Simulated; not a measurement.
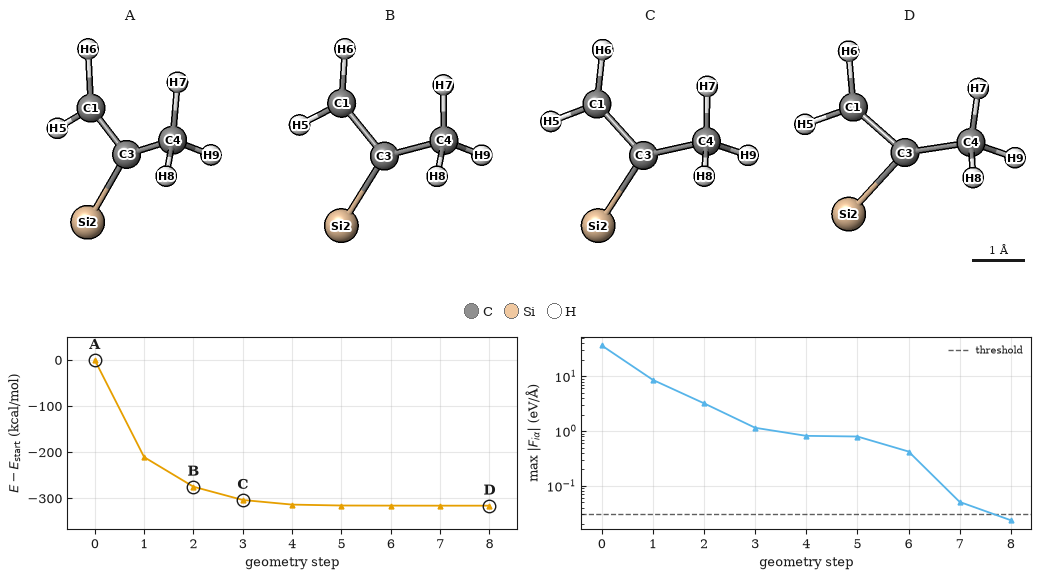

Frames of a relaxation of C₃H₅Si (charge +1), marked on the history of the run. A ball-and-stick model, seen at a tilt.

It is one of the separated reactants of a reaction.

Computed with RKS PBE-D4/def2-SVP. (force threshold 0.03 eV/Å; at most 250 steps)

**Describe the path.**

After 8 geometry steps the energy has fallen by 315.6 kcal/mol. Largest force component: 36 eV/Å at the start, 0.024 eV/Å at the end. The largest move after the best rigid fit is that of H5, 0.71 Å. Largest moves by element: H 0.71 Å, Si 0.43 Å, C 0.40 Å. Among the contacts that change: C1–C4 1.827 → 2.588 Å, Si2–C4 2.614 → 3.174 Å, C3–C4 1.078 → 1.480 Å, C1–H5 0.877 → 1.150 Å. Among the angles between lasting bonds that change: C1–C3–Si2 106.9° → 82.9°, C3–C1–H5 99.2° → 121.6°, C1–C3–C4 111.1° → 131.0°. From step 0 to 2: H5 moves most (0.39 Å), energy −274.6 kcal/mol. From step 2 to 3: H5 moves most (0.19 Å), energy −28.7 kcal/mol. From step 3 to 8: H6 moves most (0.31 Å), energy −12.3 kcal/mol.

```
step  E − E(0), kcal/mol  largest force component, eV/Å
   0                0.00                        36.4230
   1             -210.38                         8.5787
   2             -274.55                         3.2057
   3             -303.27                         1.1464
   4             -313.27                         0.8168
   5             -315.25                         0.7944
   6             -315.48                         0.4228
   7             -315.59                         0.0508
   8             -315.60                         0.0235
```

The run behind this (9 atoms in its input) took 7.5 s of wall time on 2 threads of AMD EPYC 9R14. The command was `dft run in.yaml --threads 2 --pin off --events-out ev --progress --plain --max-ram 4352MiB`. The host was shared, so the time is rough. The program was a development build.
